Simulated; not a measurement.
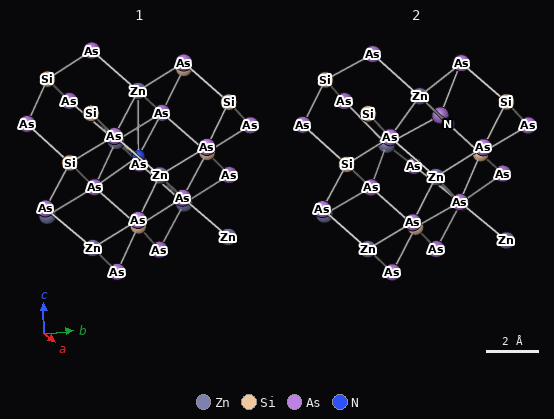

Two geometries of a defect cell of composition Zn16Si16As32N, drawn at one scale. One is the start of a relaxation, the other its converged end. Style: ball-and-stick. Shown: the atoms within 5.8 Å of the atom that moves most (axes of the cell of the calculation (origin shifted)), slightly off an axis.

Method: DFT, PBEsol, PAW, plane waves. Set-up: plane-wave cutoff 420 eV; k-point mesh 1 × 1 × 1; mesh shifted by (0.25, 0.25, 0.25); collinear spin; atoms relaxed in a fixed cell; force threshold 0.03 eV/Å; at most 80 steps.

Which one is relaxed?

Structure 2 is the relaxed one. The largest move is that of the N atom, 1.86 Å roughly along [−1 3 2]. By element the largest moves are N 1.86 Å, As 0.85 Å, Si 0.42 Å, Zn 0.36 Å. The lattice vectors keep their values. Some distances before and after: As–N 2.409 → 3.949 Å, N–Si 2.809 → 1.701 Å, As–N 2.388 → 3.478 Å, As–N 2.414 → 3.278 Å. New bonds form: N–Si (2.81 → 1.70 Å). Among the angles between lasting bonds that change: Si–As–N 177.6° → 112.3°, Zn–As–N 70.4° → 105.0°, Zn–As–Si 110.4° → 131.3°. Over 21 geometry steps the energy falls by 3.678 eV per cell of the calculation. The largest force component goes from 0.75 to 0.0089 eV/Å. The run may lie on a higher electronic state than the lowest, so the end point isn't shown to be the ground-state structure. The run took 80 s on 1 × NVIDIA GB300 Max-Q with 8 threads of Arm Neoverse-V2, peak memory 2.8 GiB.
